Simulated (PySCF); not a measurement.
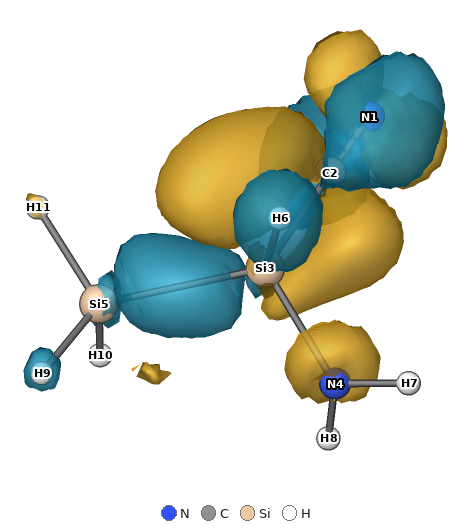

Figure 1: CH6N2Si2, SMILES `N#C[SiH](N)[SiH3]`. Unrelaxed difference density of S₃ less the ground state (full linear response singlet states), ±0.02 e/Å³; yellow: gain, teal: loss.

PySCF calculation, B3LYP/def2-SVP, gas phase; geometry: GFN2-xTB. No frequency check shows the geometry to be a minimum. Without diffuse functions Rydberg states are missing, so the states' numbers hold for this basis only.

How does the charge move on excitation?

0.67 e is displaced in all, of which about 0.2 e passes between atoms: N1 (0.12 e) and Si5 (0.04 e) lose electrons and Si3 (0.13 e) and N4 (0.05 e) gain them. The state: 6.65 eV (187 nm), f = 0.023; the leading pair carries 97 %; hole on N1 (33 %), C2 (22 %) and Si3 and Si5 (15 % each), electron on Si3 (28 %), N1 (21 %) and C2 (19 %); their centroids lie 0.4 Å apart.

Cost: the PySCF run behind this (11 atoms in its input) took 3 min of wall time on one thread of Intel Xeon 6975P-C (Granite Rapids). The host was shared, so the time is rough.
